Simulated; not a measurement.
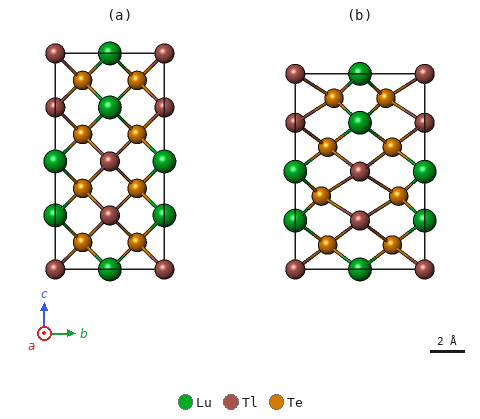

The structure of crystalline LuTlTe2 (built on the GaCuS2-122 type type) before (left) and after (right) a relaxation, at one scale.

Style: ball-and-stick. Shown: the conventional cell (2 times the calculation's cell), along the a axis. Lengths and directions refer to the drawn axes.

Computed with DFT, PBEsol, plane waves, PAW.

The input:
```yaml
crystal:
  lattice:
    - [-3.2411282, 3.2411282, 6.41647335]
    - [3.2411282, -3.2411282, 6.41647335]
    - [3.2411282, 3.2411282, -6.41647335]
  atoms:
    - { symbol: Lu, position: [0.5, 0.5, 0.0] }
    - { symbol: Lu, position: [0.25, 0.75, 0.5] }
    - { symbol: Tl, position: [0.75, 0.25, 0.5] }
    - { symbol: Tl, position: [0.0, 0.0, 0.0] }
    - { symbol: Te, position: [0.875, 0.87518395, 0.50018395] }
    - { symbol: Te, position: [0.12481605, 0.625, 0.99981605] }
    - { symbol: Te, position: [0.375, 0.37481605, 0.49981605] }
    - { symbol: Te, position: [0.62518395, 0.125, 0.00018395] }
kpoints:
  mp_grid: { grid: [6, 6, 6] }
hamiltonian:
  xc: pbesol
scf:
  occupations: { method: fermi_dirac, width: 0.03 }
relax:
  f_tol: 0.01
  cell: {}
  max_steps: 120
```

Launched with:
```bash
dft run input.yaml --threads 4 --pin off --max-ram 4608MiB --backend cpu --events-out ev --progress --plain --runs-dir out
```

### Summarise the run.

The run was cut off at its time limit before the relaxation converged, so the last structure is only a point on the way. The largest moves relative to the cell, 0.38 Å, are those of Te5, Te6, Te7 and Te8. Te5 goes along −a. Tl and Lu stay in place. Cell: a = b 6.482 → 7.685 Å (+18.6 %), c 12.833 → 11.619 Å (−9.5 %). Volume +27.2 %. Among the contacts that change: Tl3–Te5 2.797 → 3.329 Å, Lu1–Te5 2.798 → 2.861 Å. Among the angles between lasting bonds that change: Te5–Tl4–Te7 110.0° → 128.3°, Tl3–Te7–Tl4 109.2° → 92.7°, Lu1–Te7–Tl4 110.0° → 122.6°. The space group stays I-42d (No. 122). Over 9 accepted moves (10 points after the start) the energy falls by 355 meV per atom. Largest force component: 1.3 eV/Å at the start, 0.0065 eV/Å at the end. Pressure: 9.46 GPa at the start and −0.07 GPa at the end. The SCF was repeated once at an unchanged geometry on a basis and grid sized afresh for the cell, which shifted the energy by 5.0 meV per atom at most. The run took 5.7 min on 4 threads of Arm Neoverse V1 (shared host), peak memory 1.4 GiB.
